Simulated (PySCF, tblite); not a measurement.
# C7H19AlN2: geometry, infrared bands and NMR shifts, part 2 of 2

tblite 0.8.0 and PySCF 2.14.0. Atoms count from 0. Earlier steps stand in the parts before.

## (5) NMR shieldings: PBE0/pcSseg-1

What the job is given:

```
{"job": {"kind": "nmr", "xc": "PBE0", "basis": "pcSseg-1"}, "charge": 0, "multiplicity": 1}
C     -3.212791    -0.095472    -0.787733
N     -1.954156    -0.435472    -0.123638
C     -2.102719    -0.405689     1.334123
C     -1.466516    -1.747432    -0.558625
Al    -0.507464     0.978136    -0.647118
N      0.990310     0.371826     0.187060
C      2.051066    -0.402928    -0.411662
C      3.334175     0.394932    -0.121477
C      3.001562     1.176862     1.166115
C      1.525258     0.826038     1.449797
H     -3.531237     0.908626    -0.473676
H     -3.060169    -0.087413    -1.875957
H     -4.005788    -0.821994    -0.535885
H     -2.439204     0.592015     1.647224
H     -2.832766    -1.162334     1.672803
H     -1.126029    -0.605328     1.796057
H     -1.323851    -1.741001    -1.648000
H     -2.181708    -2.544660    -0.288236
H     -0.496981    -1.941918    -0.080659
H     -0.521636     0.758660    -2.240775
H     -1.180393     2.276782     0.020564
H      2.136565    -1.411196     0.055869
H      1.878632    -0.563451    -1.488367
H      3.536613     1.087952    -0.951891
H      4.217333    -0.253479    -0.013610
H      3.655535     0.901749     2.007818
H      3.117294     2.259140     1.006194
H      0.950023     1.677462     1.848538
H      1.488284     0.023456     2.221387
```

With the program's defaults for keys left out, this is: GIAO PBE0/pcSseg-1 NMR shielding, non-relativistic, gas phase.

Standard output:

```text
coarse grid: 23136 points
cycle   1  E = -629.3744273771  dE =  7.964e-01  |g| = 5.032e-01  |ddm| = 4.571e+00
cycle   2  E = -629.3241348762  dE =  5.029e-02  |g| = 7.058e-01  |ddm| = 1.331e+00
cycle   3  E = -629.4403894129  dE = -1.163e-01  |g| = 1.068e-01  |ddm| = 8.632e-01
cycle   4  E = -629.4425921233  dE = -2.203e-03  |g| = 3.660e-02  |ddm| = 1.139e-01
cycle   5  E = -629.4428851066  dE = -2.930e-04  |g| = 9.771e-03  |ddm| = 3.681e-02
cycle   6  E = -629.4429052570  dE = -2.015e-05  |g| = 2.366e-03  |ddm| = 1.116e-02
cycle   7  E = -629.4429066461  dE = -1.389e-06  |g| = 5.190e-04  |ddm| = 2.879e-03
final grid: 214400 points
cycle   8  E = -629.5010435833  dE = -7.763e-05  |g| = 1.164e-02  |ddm| = 5.201e-02
cycle   9  E = -629.5010220420  dE =  2.154e-05  |g| = 1.511e-02  |ddm| = 2.462e-02
cycle  10  E = -629.5010777004  dE = -5.566e-05  |g| = 1.833e-03  |ddm| = 1.484e-02
cycle  11  E = -629.5010784019  dE = -7.015e-07  |g| = 3.546e-04  |ddm| = 1.822e-03
cycle  12  E = -629.5010784284  dE = -2.650e-08  |g| = 1.124e-04  |ddm| = 4.620e-04
cycle  13  E = -629.5010784310  dE = -2.567e-09  |g| = 4.345e-05  |ddm| = 1.494e-04
cycle  14  E = -629.5010784314  dE = -4.125e-10  |g| = 6.757e-06  |ddm| = 4.452e-05
converged SCF energy = -629.5010784314

GIAO shielding tensors (ppm)
atom      isotropic    diamagn.    paramagn.     s11        s22        s33       span
  0 C      140.426     245.565    -105.138    116.258    119.590    185.431     69.173
  1 N      219.294     326.145    -106.851    199.226    227.299    231.356     32.130
  2 C      137.791     250.689    -112.898    115.759    117.321    180.292     64.533
  3 C      137.820     251.523    -113.702    115.994    117.479    179.988     63.994
  4 Al     422.233     801.235    -379.002    387.159    433.291    446.250     59.091
  5 N      192.939     327.437    -134.498    154.070    180.964    243.782     89.713
  6 C      130.776     243.125    -112.349     97.817    127.285    167.225     69.408
  7 C      156.115     250.215     -94.100    130.424    162.315    175.606     45.183
  8 C      157.008     250.401     -93.393    129.700    165.518    175.805     46.105
  9 C      131.366     242.793    -111.427     97.439    127.984    168.674     71.235
 10 H       28.786      29.604      -0.817     24.301     26.633     35.426     11.125
 11 H       28.753      29.722      -0.969     24.227     26.700     35.334     11.107
 12 H       29.500      28.041       1.458     25.852     26.616     36.031     10.179
 13 H       28.767      32.481      -3.713     25.062     26.414     34.826      9.764
 14 H       29.546      31.026      -1.480     25.846     27.068     35.723      9.877
 15 H       28.556      33.458      -4.902     23.184     29.064     33.419     10.235
 16 H       28.791      33.096      -4.305     25.080     26.541     34.752      9.672
 17 H       29.557      31.547      -1.990     25.824     27.151     35.695      9.871
 18 H       28.536      33.974      -5.438     23.218     29.055     33.334     10.116
 19 H       27.528      34.230      -6.701     24.003     26.785     31.797      7.794
 20 H       27.522      34.210      -6.688     24.021     26.707     31.838      7.818
 21 H       28.725      31.500      -2.775     21.649     29.224     35.301     13.652
 22 H       27.857      31.930      -4.073     22.794     28.093     32.682      9.888
 23 H       29.908      29.935      -0.027     24.828     27.747     37.150     12.322
 24 H       29.864      28.844       1.019     25.002     27.203     37.386     12.384
 25 H       29.916      28.784       1.133     24.963     27.366     37.419     12.457
 26 H       29.816      29.455       0.361     24.752     27.617     37.078     12.326
 27 H       27.817      31.521      -3.704     22.715     28.060     32.676      9.960
 28 H       28.630      31.246      -2.616     21.382     29.278     35.229     13.847
```

Wall time 74 s (1 thread of Arm Neoverse V2, shared host); peak memory 1.3 GiB.

The references, computed at this level on geometries of the same kind, shield at (ppm): 1H TMS 31.27, 13C TMS 184.4, 15N NH3 265.7, 27Al AlH4- 489.3. Their shielding less the atom's gives the shift. The references are single molecules in the gas phase, so shifts against H2O, NH3, PH3, H3PO4 or CFCl3 are not on the usual liquid scales and can be off by tens of ppm. Shifts against hydride references such as AlH4− lie on their own scale. Atoms listed in one row are averaged.

| atoms | environment | σ (ppm) | δ (ppm) |
| --- | --- | --- | --- |
| C6, C9 | sp3 CH2 bonded to N | 131.1 | 53.3 |
| C0, C2, C3 | methyl carbon bonded to N | 138.7 | 45.7 |
| C7, C8 | sp3 CH2 in a ring | 156.6 | 27.8 |
| H19, H20 | hydrogen on an aluminium bonded to 2 N | 27.53 | 3.74 |
| H21, H22, H27, H28 | hydrogen on an sp3 CH2 bonded to N | 28.26 | 3.01 |
| H10, H11, H12, H13, H14 and 4 more | hydrogen on a methyl carbon bonded to N | 28.98 | 2.29 |
| H23, H24, H25, H26 | hydrogen on an sp3 CH2 in a ring | 29.88 | 1.39 |
| N5 | nitrogen bonded to 2 C, Al, in a 5-membered ring | 192.9 | 72.7 |
| N1 | donor nitrogen of a Lewis adduct | 219.3 | 46.4 |
| Al4 | aluminium bonded to 2 N, 2 H | 422.2 | 67.0 |

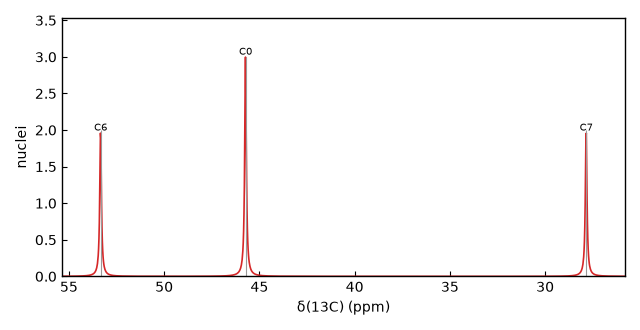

13C lines at the computed shifts, without couplings. Lines are broadened to a width of 0.10 ppm (Lorentzian).

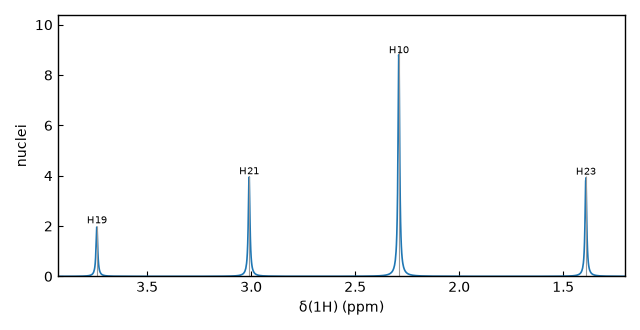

1H lines at the computed shifts, without couplings. Lines are broadened to a width of 0.01 ppm (Lorentzian).

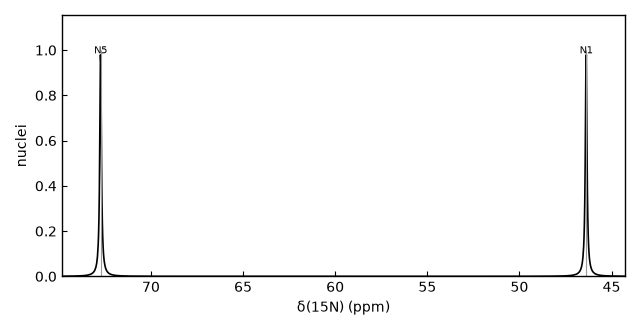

15N lines at the computed shifts, without couplings. Lines are broadened to a width of 0.11 ppm (Lorentzian).

Charges from the same density, by scheme (e):

| atoms | Mulliken | IAO | Hirshfeld | ESP fit |
| --- | --- | --- | --- | --- |
| C0, C2, C3 | -0.11 | -0.30 | -0.05 | -0.35 |
| N1 | -0.76 | -0.19 | -0.02 | 0.17 |
| Al4 | 0.84 | 0.61 | 0.34 | 0.46 |
| N5 | -0.89 | -0.55 | -0.24 | -0.14 |
| C6, C9 | 0.01 | -0.14 | -0.03 | 0.06 |
| C7, C8 | -0.23 | -0.27 | -0.08 | -0.12 |

Hirshfeld charges:

C0 -0.05; N1 -0.02; C2 -0.05; C3 -0.05; Al4 0.34; N5 -0.24; C6 -0.04; C7 -0.08; C8 -0.08; C9 -0.03; H10 0.06; H11 0.06; H12 0.04; H13 0.06; H14 0.04; H15 0.06; H16 0.06; H17 0.04; H18 0.05; H19 -0.20; H20 -0.20; H21 0.01; H22 0.03; H23 0.03; H24 0.03; H25 0.03; H26 0.03; H27 0.03; H28 0.01

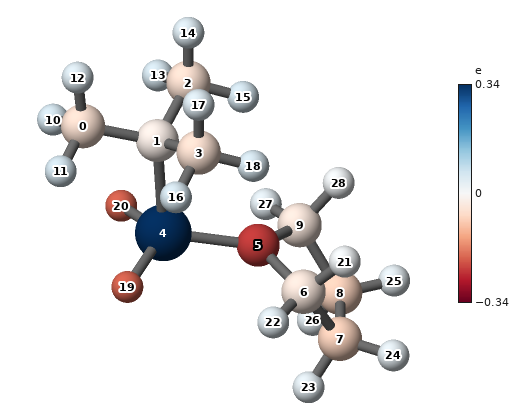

Hirshfeld charges, as colours on the atoms.

Mayer bond orders: C0–N1 0.91, N1–C2 0.91, N1–C3 0.91, N1–Al4 0.33, Al4–N5 0.77, N5–C6 0.98, C6–C7 1.03, C7–C8 1.04, C8–C9 1.02, C9–N5 0.98.

Ring of atoms N5, C6, C7, C8, C9: NICS(0) -7.0, NICS(1) -4.4, NICS(1)zz -6.5 ppm (means of both faces).

## (6) Shielding tensors: KT2/pcSseg-1

The job, as its differences from that of step 5:

```diff
@@ -1,2 +1,2 @@
-{"job": {"kind": "nmr", "xc": "PBE0", "basis": "pcSseg-1"}, "charge": 0, "multiplicity": 1}
+{"job": {"kind": "nmr", "xc": "KT2", "basis": "pcSseg-1", "pop": false}, "charge": 0, "multiplicity": 1}
 C     -3.212791    -0.095472    -0.787733
```

Method: GIAO KT2/pcSseg-1 NMR shielding, non-relativistic, gas phase.

Standard output:

```text
coarse grid: 23136 points
cycle   1  E = -638.8223776455  dE =  5.867e-01  |g| = 6.473e-01  |ddm| = 4.640e+00
cycle   2  E = -638.4976524200  dE =  3.247e-01  |g| = 1.295e+00  |ddm| = 2.613e+00
cycle   3  E = -638.9265222709  dE = -4.289e-01  |g| = 2.626e-01  |ddm| = 2.132e+00
cycle   4  E = -638.9425973918  dE = -1.608e-02  |g| = 6.807e-02  |ddm| = 3.255e-01
cycle   5  E = -638.9435734535  dE = -9.761e-04  |g| = 2.351e-02  |ddm| = 8.623e-02
cycle   6  E = -638.9436929512  dE = -1.195e-04  |g| = 8.310e-03  |ddm| = 2.949e-02
cycle   7  E = -638.9437086945  dE = -1.574e-05  |g| = 1.461e-03  |ddm| = 7.482e-03
cycle   8  E = -638.9437091497  dE = -4.552e-07  |g| = 5.837e-04  |ddm| = 2.113e-03
final grid: 214400 points
cycle   9  E = -638.9463275829  dE = -3.880e-04  |g| = 2.072e-02  |ddm| = 8.003e-02
cycle  10  E = -638.9461439177  dE =  1.837e-04  |g| = 3.325e-02  |ddm| = 4.860e-02
cycle  11  E = -638.9464135509  dE = -2.696e-04  |g| = 5.501e-03  |ddm| = 3.711e-02
cycle  12  E = -638.9464192551  dE = -5.704e-06  |g| = 1.925e-03  |ddm| = 7.241e-03
cycle  13  E = -638.9464200727  dE = -8.176e-07  |g| = 3.560e-04  |ddm| = 2.022e-03
cycle  14  E = -638.9464200963  dE = -2.365e-08  |g| = 1.504e-04  |ddm| = 3.954e-04
cycle  15  E = -638.9464201006  dE = -4.310e-09  |g| = 3.119e-05  |ddm| = 1.234e-04
cycle  16  E = -638.9464201009  dE = -2.346e-10  |g| = 6.941e-06  |ddm| = 3.554e-05
converged SCF energy = -638.9464201009

GIAO shielding tensors (ppm)
atom      isotropic    diamagn.    paramagn.     s11        s22        s33       span
  0 C      138.860     247.174    -108.314    113.973    117.592    185.013     71.040
  1 N      210.620     326.645    -116.025    192.157    217.813    221.891     29.734
  2 C      135.708     251.665    -115.957    112.805    115.000    179.319     66.515
  3 C      135.760     252.392    -116.632    113.104    115.156    179.019     65.915
  4 Al     425.583     805.157    -379.574    393.307    434.007    449.434     56.126
  5 N      176.924     327.373    -150.449    124.493    175.968    230.310    105.817
  6 C      128.020     245.940    -117.920     94.904    124.003    165.153     70.249
  7 C      154.889     252.204     -97.315    131.157    159.966    173.543     42.386
  8 C      155.822     252.431     -96.609    130.425    163.313    173.727     43.302
  9 C      128.617     245.635    -117.018     94.607    124.648    166.596     71.988
 10 H       28.646      30.029      -1.382     24.319     26.547     35.073     10.753
 11 H       28.615      30.240      -1.626     24.245     26.612     34.986     10.740
 12 H       29.412      27.878       1.534     26.057     26.527     35.652      9.594
 13 H       28.643      32.745      -4.102     24.949     26.434     34.548      9.599
 14 H       29.457      30.781      -1.325     26.034     27.011     35.325      9.291
 15 H       28.437      34.361      -5.924     23.275     28.981     33.056      9.781
 16 H       28.665      33.429      -4.764     24.952     26.558     34.485      9.533
 17 H       29.468      31.283      -1.815     26.020     27.095     35.290      9.270
 18 H       28.425      34.869      -6.445     23.324     28.999     32.951      9.627
 19 H       27.241      34.438      -7.197     23.792     26.482     31.447      7.655
 20 H       27.235      34.373      -7.137     23.809     26.406     31.491      7.682
 21 H       28.449      31.965      -3.516     21.152     29.179     35.015     13.862
 22 H       27.513      32.616      -5.103     22.660     27.924     31.956      9.296
 23 H       29.884      30.282      -0.398     24.769     27.811     37.072     12.303
 24 H       29.695      28.763       0.932     24.959     27.180     36.945     11.986
 25 H       29.782      28.741       1.040     24.929     27.379     37.038     12.109
 26 H       29.772      29.703       0.069     24.692     27.679     36.944     12.252
 27 H       27.473      32.122      -4.650     22.585     27.885     31.948      9.363
 28 H       28.339      31.736      -3.397     20.869     29.218     34.930     14.061
```

It took 97 s on 1 thread of Arm Neoverse V2, shared host; peak memory 1.1 GiB.

Key values: δ C6 54.9, C0 46.4, C7 27.9, N5 87.4, H19 3.94, H21 3.24 ppm (means over like atoms).

## (7) Side by side: NMR shifts

Shifts (ppm) of some atoms, chosen among heavy atoms and hydrogens apart, means over like atoms, with basis size and wall time:

| run | C6 | C0 | H19 | H21 | N5 | N1 | Al4 | functions | time |
| --- | --- | --- | --- | --- | --- | --- | --- | --- | --- |
| PBE0/pcSseg-1 | 53.3 | 45.7 | 3.74 | 3.01 | 72.7 | 46.4 | 67.0 | 272 | 74 s |
| KT2/pcSseg-1 | 54.9 | 46.4 | 3.94 | 3.24 | 87.4 | 53.7 | 72.2 | 272 | 97 s |

## (8) What came out

This closing draws on all 2 parts.

| quantity | value |
| --- | --- |
| strongest single infrared mode (GFN2-xTB) | 714 cm⁻¹, 470 km/mol |
| zero-point energy (GFN2-xTB) | 156.3 kcal/mol |
| point group | C1 |
| rotational constants (main isotopes) | 2.35, 0.59, 0.57 GHz |
| 13C shifts against TMS (PBE0/pcSseg-1, means over atoms taken as alike) | 53.3, 45.7, 27.8 ppm |
| 1H shifts against TMS (PBE0/pcSseg-1, means over atoms taken as alike) | 3.74, 3.01, 2.29, 1.39 ppm |
| 15N shifts against NH3 (PBE0/pcSseg-1) | 72.7, 46.4 ppm |
| 27Al shifts against AlH4- (PBE0/pcSseg-1) | 67.0 ppm |
| range of the shift of N5 | 72.7 to 87.4 ppm |

Relaxing lowered the energy by 1.546 eV in 211 steps; the close pair that moved most is N1–Al4, from 1.886 to 2.039 Å (GFN2-xTB). No mode is imaginary among the 81: a minimum at this level. The strongest single mode, at 714 cm⁻¹, is spread over many atoms; the largest shares are those of H20, H19. Unscaled tight-binding wavenumbers are off by several per cent, some by more. Its intensities can rank the bands wrongly. Over 23 steps the energy fell by 0.645 eV; of the close pairs, Al4–H19 changed most, 1.550 to 1.609 Å (PBE0/def2-SVP). No frequency check was run at this level, so the end point may be a saddle. At PBE0/pcSseg-1: The largest span, 90 ppm, is at N5, where the paramagnetic term is -134 ppm. In ppm, N5 moves most: its shift spreads over 14.6 ppm, from 72.7 (PBE0/pcSseg-1) to 87.4 (KT2/pcSseg-1).
